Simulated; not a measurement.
## From PBEsol to G0W0: AlGaAs2 (zincblende [001] superlattice)

How far does one-shot GW move the PBEsol gap of AlGaAs2 (zincblende [001] superlattice)?

Program: an electronic-structure code. Level of theory: PBEsol, then G0W0 on it, plane waves, PAW. Results are calculated unless marked as measured.

## Step 1: The starting structure

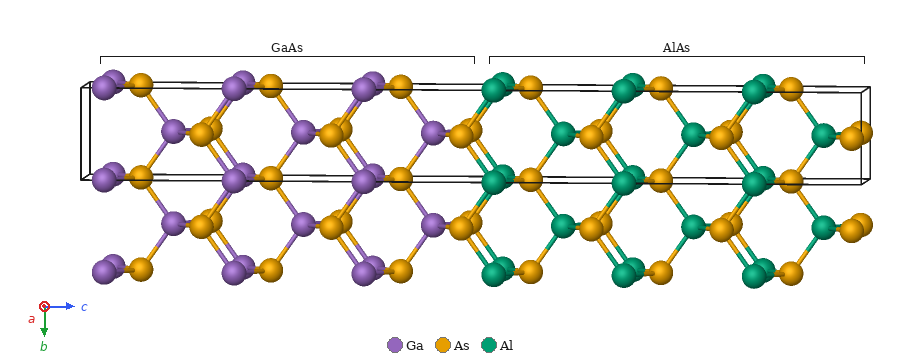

The starting structure, seen from the side, with the c axis across the page (gallium purple, arsenic orange, aluminium teal). 1×2×1 cells are drawn. Some periodic images of atoms are drawn too.

The cell holds 24 atoms: 6 Ga, 12 As and 6 Al. Its edges and angles: a = 4.000 Å, b = 4.000 Å, c = 33.944 Å, α = 90.0°, β = 90.0°, γ = 90.0°. It derives from GaAs. Regions: GaAs, 12 atoms (6 Ga and 6 As); AlAs, 12 atoms (6 Al and 6 As). The structure's axis is c.

The start is a generated structure, not a measured one. The default PAW set here is soft_2. Its files were made with PBE.

## Step 2: Relaxing the structure

The structure is relaxed first.

This step: DFT, PBEsol, plane waves, PAW.

input.yaml reads:

```yaml
crystal:
  lattice:
    - [4.0002798379, 0.0, 0.0]
    - [0.0, 4.0002798379, 0.0]
    - [0.0, 0.0, 33.943513366]
  atoms:
    - { symbol: Ga, position: [0.0, 0.0, 0.0208594797] }
    - { symbol: As, position: [0.5, 0.0, 0.0624738536] }
    - { symbol: Ga, position: [0.5, 0.5, 0.1040882275] }
    - { symbol: As, position: [0.0, 0.5, 0.1457026014] }
    - { symbol: Ga, position: [0.0, 0.0, 0.1873169753] }
    - { symbol: As, position: [0.5, 0.0, 0.2289313492] }
    - { symbol: Ga, position: [0.5, 0.5, 0.2705457232] }
    - { symbol: As, position: [0.0, 0.5, 0.3121600971] }
    - { symbol: Ga, position: [0.0, 0.0, 0.353774471] }
    - { symbol: As, position: [0.5, 0.0, 0.3953888449] }
    - { symbol: Ga, position: [0.5, 0.5, 0.4370032188] }
    - { symbol: As, position: [0.0, 0.5, 0.4786175927] }
    - { symbol: Al, position: [0.0, 0.0, 0.5202319666] }
    - { symbol: As, position: [0.5, 0.0, 0.561950926] }
    - { symbol: Al, position: [0.5, 0.5, 0.6036698854] }
    - { symbol: As, position: [0.0, 0.5, 0.6453888449] }
    - { symbol: Al, position: [0.0, 0.0, 0.6871078043] }
    - { symbol: As, position: [0.5, 0.0, 0.7288267637] }
    - { symbol: Al, position: [0.5, 0.5, 0.7705457232] }
    - { symbol: As, position: [0.0, 0.5, 0.8122646826] }
    - { symbol: Al, position: [0.0, 0.0, 0.853983642] }
    - { symbol: As, position: [0.5, 0.0, 0.8957026014] }
    - { symbol: Al, position: [0.5, 0.5, 0.9374215609] }
    - { symbol: As, position: [0.0, 0.5, 0.9791405203] }
kpoints:
  mp_grid: { grid: [6, 6, 1] }
hamiltonian:
  xc: pbesol
scf:
  occupations: { method: fermi_dirac, width: 0.02 }
relax:
  f_tol: 0.015
  max_steps: 100
  cell: {}
```

On the command line:

```bash
$ dft run input.yaml --threads 3 --pin off --max-ram 92160MiB --backend cuda --events-out ev --progress --plain --runs-dir out --devices 1 --max-vram 13GiB  # rebuilt from the run's record
```

Numbers of over 12 decimals in the logs are rounded to 6 here.

Log:

```text
GPUs: using 1 of 1 available (devices: 1).
Engine: dft, x86_64-unknown-linux-gnu
Pseudopotentials: kind: paw
Pseudopotential: Ga, paw, valence charge 13, recommended cutoff 420 eV (normal), Ga.paw
Pseudopotential: As, paw, valence charge 15, recommended cutoff 420 eV (normal), As.paw
Pseudopotential: Al, paw, valence charge 3, recommended cutoff 420 eV (normal), Al.paw
Functional definition: PBEsol
  exchange = pbesol_x
  correlation = pbesol_c
device memory: the entry about to start is reckoned to put 6.9 GiB on a device that reports 44.9 GiB free (of which the cap on the GPU budget leaves the run 13.0 GiB)
GPU FFT provider: cuFFT
GPU libraries: cuBLAS 13.8.2, cuFFT 12.4.0, cuSOLVER 12.3.4
Crystal: 24 atoms, lattice volume = 543.172 Å³
Basis set: ecut = 420 eV, 10617 PW (Γ), exchange–correlation on 54×54×480 points (8 copies of the dense FFT grid, shifted against one another)
Bands: 166, of which v1, the nominal top of the filled ones, is band 138 counted from 1 (137 counted from 0)
Symmetry: 4 space group operations
Space group: Pmm2 (ITA 25), of the structure as read, at distance tolerance 8.2e-5 Å
k-points: 16 of 36
Non-local potential: Ga, projectors of the file, l = 0: 2, l = 1: 2, l = 2: 3, l = 3: 1
Non-local potential: As, projectors of the file, l = 0: 2, l = 1: 2, l = 2: 3, l = 3: 1
Non-local potential: Al, projectors of the file, l = 0: 2, l = 1: 2, l = 2: 1
PAW form: soft (Blöchl's): semilocal exchange-correlation on the pseudo side does not see the compensation charge
PAW frozen core: Ga, regenerated for the run's functional, and the local potential with it (the file was generated under x = pbe(κ = 0.804, μ = 0.219515), c = pbe(β = 0.066725))
PAW frozen core: As, regenerated for the run's functional, and the local potential with it (the file was generated under x = pbe(κ = 0.804, μ = 0.219515), c = pbe(β = 0.066725))
PAW frozen core: Al, regenerated for the run's functional, and the local potential with it (the file was generated under x = pbe(κ = 0.804, μ = 0.219515), c = pbe(β = 0.066725))
PAW one-centre angular grid: Ga, 590 points (default); XC on 64 Gauss nodes
PAW one-centre angular grid: As, 590 points (default); XC on 64 Gauss nodes
PAW one-centre angular grid: Al, 110 points (default); XC on 64 Gauss nodes
Initial density: superposition of atomic densities (neutral atoms: chi_scale 0, normalization atom), corrected by the library's trained network
Initial wavefunctions: pseudopotential atomic-orbital guess
GPU buffer pool allocated for 174960 grid points (all kernels)
GPU transforms: local potential and band sums: pruned to the plane-wave sphere, on 27×27×225
Functional: x = pbesol(κ = 0.804, μ = 0.123457), c = pbesol(β = 0.046)
SCF iter   1: F=—  HF=-83371.752361 eV  |F-HF|=—  |Δ(HF+E_count)|=         —  Δρ=2.93e-3  dr2=8.67e-2  ethr=1.77e-3  ⟨swp⟩=5.9  Hψ=9714  notcnv=0  defer=62
preconditioner: auto → Resta (q_TF=auto, 2.437 Å⁻¹)  ε∞=3.6  [insulator: Δε(μ)=0.909 eV  Ē_g=12.329 eV  σ=0.020 eV  W_gap=1.00  n_scr=154 (ndim 8)  ℏωp=19.9 eV  f_vac=0.038  D(μ)=0.00/eV (n_scr^D=0)  ε∞_Penn≈3.6]
SCF iter   2: F=—  HF=-83371.722939 eV  |F-HF|=—  |Δ(HF+E_count)|=   2.94e-2  Δρ=1.59e-3  dr2=2.41e-2  ethr=3.14e-5  ⟨swp⟩=2.9  Hψ=5136  notcnv=0  defer=353
SCF iter   3: F=—  HF=-83371.721559 eV  |F-HF|=—  |Δ(HF+E_count)|=   1.38e-3  Δρ=6.34e-4  dr2=1.51e-2  ethr=8.74e-6  ⟨swp⟩=2.4  Hψ=2848  notcnv=0  defer=353
SCF iter   4: F=—  HF=-83371.720610 eV  |F-HF|=—  |Δ(HF+E_count)|=   9.49e-4  Δρ=2.71e-4  dr2=1.70e-3  ethr=5.48e-6  ⟨swp⟩=2.3  Hψ=2778  notcnv=0  defer=353
SCF iter   5: F=—  HF=-83371.720181 eV  |F-HF|=—  |Δ(HF+E_count)|=   4.30e-4  Δρ=1.12e-4  dr2=1.08e-4  ethr=6.18e-7  ⟨swp⟩=1.6  Hψ=2816  notcnv=0  defer=353
SCF iter   6: F=—  HF=-83371.720221 eV  |F-HF|=—  |Δ(HF+E_count)|=   4.00e-5  Δρ=6.27e-5  dr2=2.61e-5  ethr=3.90e-8  ⟨swp⟩=2.0  Hψ=3695  notcnv=0  defer=353
SCF iter   7: F=—  HF=-83371.721338 eV  |F-HF|=—  |Δ(HF+E_count)|=   1.12e-3  Δρ=1.66e-5  dr2=1.03e-6  ethr=9.45e-9  ⟨swp⟩=2.0  Hψ=3679  notcnv=0  defer=353
SCF iter   8: F=—  HF=-83371.721339 eV  |F-HF|=—  |Δ(HF+E_count)|=   1.75e-6  Δρ=4.45e-6  dr2=8.77e-8  ethr=3.62e-11  ⟨swp⟩=3.0  Hψ=10375  notcnv=0
SCF iter   9: F=-83371.721340 eV  HF=-83371.721340 eV  |F-HF|=1.14e-8  |Δ(HF+E_count)|=   7.06e-8  Δρ=1.17e-6  dr2=1.99e-8  ethr=3.18e-11  ⟨swp⟩=4.0  Hψ=9026  notcnv=0
SCF 1 converged in 9 iterations: F = -83371.721340 eV  dr2 = 1.99e-8
  greatest PAW one-centre occupation: 0.999 electrons in one spin orbital (limit 2), on the As atom at site 5 (counted from 0), in its partial waves of l = 2
relax step   1: F+E_penalty+E_count = -83371.72133951 eV  Δ(F+E_penalty+E_count) = +0.000e0 eV  max|allowed force component| = 3.317e-2 eV/Å  Δτ_max = 0.0000 Å  P = +0.377 GPa  Ω = 543.172 Å³  (9 SCF iters, dr2 threshold 1.00e-7 eV, accepted)
[...]
relax step   2: F+E_penalty+E_count = -83371.72521260 eV  Δ(F+E_penalty+E_count) = -3.873e-3 eV  max|allowed force component| = 5.354e-3 eV/Å  Δτ_max = 0.0162 Å  P = +0.019 GPa  Ω = 545.860 Å³  energy of the carried Pulay correction = -4.867e-4 eV  (6 SCF iters, dr2 threshold 4.86e-7 eV, accepted)
[...]
relax step   3: F+E_penalty+E_count = -83371.72537925 eV  Δ(F+E_penalty+E_count) = -1.667e-4 eV  max|allowed force component| = 4.850e-4 eV/Å  Δτ_max = 0.0021 Å  P = +0.001 GPa  Ω = 546.003 Å³  energy of the carried Pulay correction = -5.126e-4 eV  (6 SCF iters, dr2 threshold 1.59e-8 eV, accepted)
[...]
relax step   4: F+E_penalty+E_count = -83371.72594974 eV  Δ(F+E_penalty+E_count) = -5.705e-4 eV  max|allowed force component| = 4.769e-4 eV/Å  Δτ_max = 0.0000 Å  P = +0.001 GPa  Ω = 546.003 Å³  stress off target by 3.38e-3 GPa  SCF on the basis re-selected at this cell (its energy is not comparable with the rows above)  (6 SCF iters)
basis re-selected at this cell: Δ(F+E_penalty+E_count) = -5.705e-4 eV, ΔP = +0.001 GPa vs the last step (what re-selecting the basis moved, of the pressure what is left beyond the Pulay correction that the steps carried, after the strain that the cell walked since its last selection, with what the two solves' SCF thresholds leave and, on support functions, any second-order correction that the steps lacked; it is no m [...]
SCF converged after 6 iterations
Free energy (F): -83371.725950 eV
Harris-Foulkes:  -83371.725950 eV  (|F-HF|=2.91e-11)
Internal energy: -83371.725950 eV  (E = F + TS)
E sigma→0 (E₀):  -83371.725950 eV
Fermi energy:    7.670203 eV
--- Per-component energies (eV) ---
  E_band       = -3562.845569
  E_kinetic    = 2075.399241
  E_local      = -66439.261201  (includes V_loc(G=0)·N_el)
  E_nonlocal   = -5399.280877
  E_hartree    = 33699.390287
  E_xc         = -1590.749653
  E_vxc        = -1473.847297  (∫ρ·V_xc dr)
  E_paw        = -35946.471243  (= ΣΔE_a)
  E_vpaw       = 275.365178  (= ΣTr[D̂ρ^β])
  E_aug_tail   = -0.000750  (compensation charges beyond the density's cutoff)
  E_ewald      = -9787.641599
  E_core_change = 16.889845  (= ΣΔE_core)
  E_smearing   = -0.000000  (= −TS)
  E_closure    = 0.000000  (closes the sum)
  Σ components = -83371.725950   (vs F -83371.725950, Δ=0.00e0)
--- Forces (eV/Å), atoms counted from 1 ---
  atom   1  Ga     0.00000000     0.00000000    -0.00047687
  atom   2  As     0.00000000    -0.00000000    -0.00009303
  atom   3  Ga     0.00000000    -0.00000000     0.00003293
  atom   4  As     0.00000000     0.00000000    -0.00003271
  atom   5  Ga    -0.00000000     0.00000000     0.00001995
  atom   6  As    -0.00000000     0.00000000    -0.00001052
  atom   7  Ga    -0.00000000    -0.00000000    -0.00001386
  atom   8  As     0.00000000     0.00000000     0.00004508
  atom   9  Ga     0.00000000    -0.00000000     0.00001818
  atom  10  As    -0.00000000     0.00000000     0.00009961
  atom  11  Ga    -0.00000000    -0.00000000     0.00045382
  atom  12  As    -0.00000000     0.00000000     0.00031747
  atom  13  Al    -0.00000000    -0.00000000    -0.00009799
  atom  14  As    -0.00000000     0.00000000     0.00013986
  atom  15  Al     0.00000000    -0.00000000     0.00009077
  atom  16  As    -0.00000000     0.00000000     0.00001875
  atom  17  Al    -0.00000000     0.00000000     0.00001641
  atom  18  As     0.00000000    -0.00000000    -0.00000133
  atom  19  Al     0.00000000    -0.00000000    -0.00000842
  atom  20  As    -0.00000000     0.00000000    -0.00003081
  atom  21  Al     0.00000000     0.00000000    -0.00011628
  atom  22  As     0.00000000    -0.00000000    -0.00017212
  atom  23  Al    -0.00000000     0.00000000     0.00010224
  atom  24  As    -0.00000000     0.00000000    -0.00030130
  max |Σ_I F_I| component: 1.68e-7 eV/Å
--- Stress (GPa, compression-positive) ---
        0.000646       0.000000      -0.000000
        0.000000       0.000262       0.000000
       -0.000000       0.000000       0.003379
  P = ⅓ Tr σ = 0.0014 GPa (0.014 kbar)
--- Band table (eV; the first three rows and the last of 16) ---
  k-point 0: bands = [... 134 lower, 6.8337, 7.1336, 7.1927, 7.1927, 8.1330, 8.2847, 8.4709, 8.6680, ... 24 higher]
  k-point 1: bands = [... 134 lower, 6.8008, 6.8132, 6.8555, 7.0979, 8.7623, 8.9348, 9.0139, 9.0265, ... 24 higher]
  k-point 2: bands = [... 134 lower, 6.3384, 6.4876, 6.5906, 6.7369, 8.6518, 8.6833, 9.1560, 9.2825, ... 24 higher]
  k-point 15: bands = [... 134 lower, 4.6834, 4.6851, 4.6866, 4.6866, 8.3523, 8.3755, 8.9150, 8.9524, ... 24 higher]
--- Relaxed structure (3 steps of the walk, 3 accepted, 1 SCFs on fresh bases) ---
  F+E_penalty+E_count = -83371.72594974 eV   max|allowed force component| = 4.769e-4 eV/Å   (the final SCF, on the basis selected at the relaxed cell)
  cell:  # Å, volume = 546.0034 Å³
    - [4.011619, 0.0, 0.0]
    - [0.0, 4.011634, 0.0]
    - [0.0, 0.0, 33.927703]
  atoms:
    - { symbol: Ga, position: [0.0, 0.0, 0.021175] }
    - { symbol: As, position: [0.500000, 0.0, 0.062718] }
    - { symbol: Ga, position: [0.500000, 0.5, 0.104246] }
    - { symbol: As, position: [0.0, 0.5, 0.145787] }
    - { symbol: Ga, position: [0.0, 0.0, 0.187334] }
    - { symbol: As, position: [0.500000, 0.0, 0.228879] }
    - { symbol: Ga, position: [0.500000, 0.5, 0.270424] }
    - { symbol: As, position: [0.0, 0.5, 0.311970] }
    - { symbol: Ga, position: [0.0, 0.0, 0.353511] }
    - { symbol: As, position: [0.500000, 0.0, 0.395040] }
    - { symbol: Ga, position: [0.500000, 0.5, 0.436583] }
    - { symbol: As, position: [0.0, 0.5, 0.478274] }
    - { symbol: Al, position: [0.0, 0.0, 0.519927] }
    - { symbol: As, position: [0.500000, 0.0, 0.561709] }
    - { symbol: Al, position: [0.500000, 0.5, 0.603502] }
    - { symbol: As, position: [0.0, 0.5, 0.645298] }
    - { symbol: Al, position: [0.0, 0.0, 0.687088] }
    - { symbol: As, position: [0.500000, 0.0, 0.728879] }
    - { symbol: Al, position: [0.500000, 0.5, 0.770671] }
    - { symbol: As, position: [0.0, 0.5, 0.812460] }
    - { symbol: Al, position: [0.0, 0.0, 0.854257] }
    - { symbol: As, position: [0.500000, 0.0, 0.896050] }
    - { symbol: Al, position: [0.500000, 0.5, 0.937831] }
    - { symbol: As, position: [0.0, 0.5, 0.979484] }
```

Elapsed: 22 s, on 1 × NVIDIA H100 80GB HBM3 (shared by 6 runs) with 3 threads of AMD EPYC 7R13 (Zen 3), shared host; peak memory 1.1 GiB.

Step by step:

```csv
step,energy less that of the first step (eV),largest force component (eV/Å),pressure (GPa),volume (Å³)
1,0.0000,0.0332,0.38,543.17
2,-0.0039,0.0054,0.02,545.86
3,-0.0040,0.0005,0.00,546.00
4*,-0.0046,0.0005,0.00,546.00
```

Relaxation steps marked * repeat the geometry before them on a plane-wave basis chosen anew for their cell, so energy and pressure can jump there.

Forces are held to the 4 operations that the run works with; a distortion that breaks them can't arise in this run.

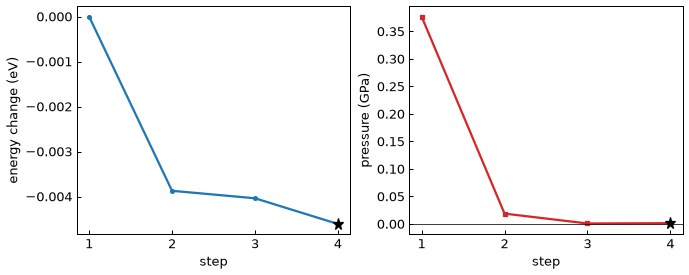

Energy and pressure along the relaxation. Stars mark steps on a basis chosen anew.

```csv
cell as run,before,after,change
a (Å),4.000,4.012,+0.3 %
b (Å),4.000,4.012,+0.3 %
c (Å),33.944,33.928,-0.0 %
volume (Å³/atom),22.63,22.75,+0.5 %
```

The atoms that moved most (Å, as changes of fractional coordinates times the final cell):

```csv
atom,dx,dy,dz,length
Ga11,0.000,0.000,-0.014,0.014
Al23,0.000,0.000,0.014,0.014
As10,0.000,0.000,-0.012,0.012
As22,0.000,0.000,0.012,0.012
As24,0.000,0.000,0.012,0.012
As12,0.000,0.000,-0.012,0.012
Ga1,0.000,0.000,0.011,0.011
Al13,0.000,0.000,-0.010,0.010
```

Final coordinates:

```cif
data_structure
_symmetry_space_group_name_H-M 'P 1'
_symmetry_Int_Tables_number 1
_cell_length_a 4.0116
_cell_length_b 4.0116
_cell_length_c 33.9277
_cell_angle_alpha 90.000
_cell_angle_beta 90.000
_cell_angle_gamma 90.000
_cell_volume 546.00
loop_
_atom_site_label
_atom_site_type_symbol
_atom_site_fract_x
_atom_site_fract_y
_atom_site_fract_z
_atom_site_occupancy
Ga1 Ga 0.00000 0.00000 0.02117 1
As2 As 0.50000 0.00000 0.06272 1
Ga3 Ga 0.50000 0.50000 0.10425 1
As4 As 0.00000 0.50000 0.14579 1
Ga5 Ga 0.00000 0.00000 0.18733 1
As6 As 0.50000 0.00000 0.22888 1
Ga7 Ga 0.50000 0.50000 0.27042 1
As8 As 0.00000 0.50000 0.31197 1
Ga9 Ga 0.00000 0.00000 0.35351 1
As10 As 0.50000 0.00000 0.39504 1
Ga11 Ga 0.50000 0.50000 0.43658 1
As12 As 0.00000 0.50000 0.47827 1
Al13 Al 0.00000 0.00000 0.51993 1
As14 As 0.50000 0.00000 0.56171 1
Al15 Al 0.50000 0.50000 0.60350 1
As16 As 0.00000 0.50000 0.64530 1
Al17 Al 0.00000 0.00000 0.68709 1
As18 As 0.50000 0.00000 0.72888 1
Al19 Al 0.50000 0.50000 0.77067 1
As20 As 0.00000 0.50000 0.81246 1
Al21 Al 0.00000 0.00000 0.85426 1
As22 As 0.50000 0.00000 0.89605 1
Al23 Al 0.50000 0.50000 0.93783 1
As24 As 0.00000 0.50000 0.97948 1
```

The program's warnings for this run: band table not solved further.

[end of part 1 of 3]

[Paths, hosts, dates, memory and timing lines, banners, echoed tables and standing remarks are left out of the program output.]

[Logs are printed without paths, hosts, clocks, repeated set-up lines and the standing remarks that a program may print on its own settings, such as how far it seeks lower states.]

[Runs of the session that timed out or met a known fault of the program may be left out.]

[Cells called generated may have been cut or substituted from an entry of the Crystallography Open Database or the Materials Project.]

[Hosts, paths, dates, database ids (printed as entryN), source tags and the programs' standing remarks are cut or masked in the printed files.]

[Where an RPA ε∞ is given, it is that of the G0W0 mesh and is not shown converged in it. Names of k-points follow the symmetry that the program found, which can be lower than the space group named. Band edges on a path are those of the sampled points; other points can move an edge, and change direct to indirect where valleys lie close.]

[Hybrid gaps are those of their k-mesh and are not shown converged in it.]
